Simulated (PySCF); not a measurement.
# C₃H₈O₂Si: what the fields show

Input file:

```
{"job": {"kind": "nmr", "xc": "PBE0", "basis": "pcSseg-1"}, "charge": 0, "multiplicity": 1}
C      2.250004     0.046223     0.535268
O      1.005544    -0.584224     0.381033
Si    -0.389156    -0.032404    -0.217594
C     -1.651836    -1.362296     0.239173
C     -0.872637     1.651732     0.586690
O     -0.083426     2.346068     1.182038
H      2.757889     0.119636    -0.428672
H      2.129487     1.045773     0.953142
H      2.849100    -0.563194     1.212446
H     -0.330163     0.245073    -1.661322
H     -1.638598    -1.589973     1.300943
H     -2.655159    -1.043694    -0.022775
H     -1.448124    -2.283486    -0.295766
H     -1.923603     2.004292     0.493253
```

Command:

```sh
OMP_NUM_THREADS=1 python probes_run.py task.json out
```

Geometry: GFN2-xTB.

Computed with PBE0/pcSseg-1, SCF density, gas phase, non-relativistic (PySCF).

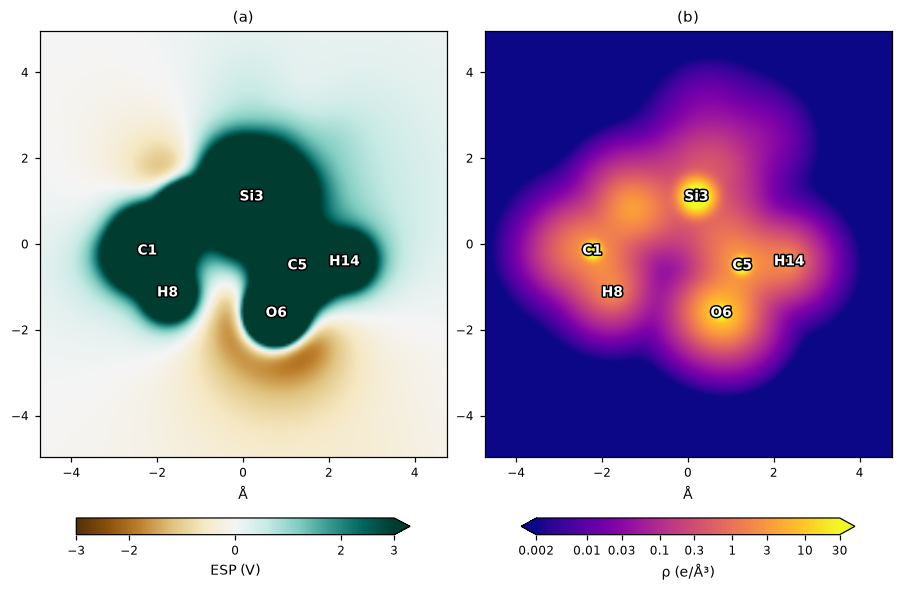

Figure 1. (a) electrostatic potential; (b) total electron density on the plane of atoms Si3, C5 and O6.

### Interpret the plot.

Atoms in the plane: C, Si, O and H.
C–O (1.21 Å): ρ is about 3.3 e/Å³ halfway.
C–H (1.09 Å): ρ is about 2.1 e/Å³ halfway.
In this plane, outside the dense part of the molecule, the potential is most negative (−1.9 V) near O6.

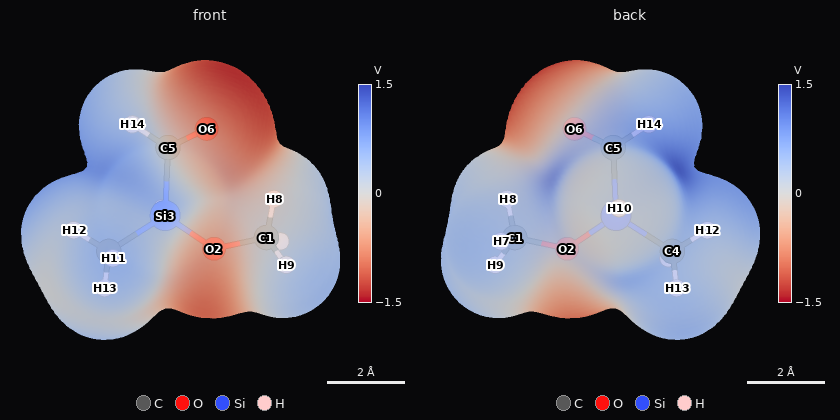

Figure 2. The electrostatic potential painted on the density surface at 0.001 e/bohr³, seen from the front and from behind; red is negative and blue positive.

### Which sites attract a positive test charge, and which a negative one?

A positive charge is drawn to the negative regions and a negative charge to the positive ones. The most negative region (about −1.4 V) lies over O6, the most positive (about +1.3 V) over Si3. O6 is a likely acceptor of a hydrogen bond.

### What dipole moment does the calculation give?

Its dipole moment is 1.68 D.

Run time: the PBE0/pcSseg-1 NMR shielding run behind this (14 atoms in its input) took 39 s of wall time on one thread of Arm Neoverse N1, with a peak memory of 0.71 GiB. The host was shared with other jobs.
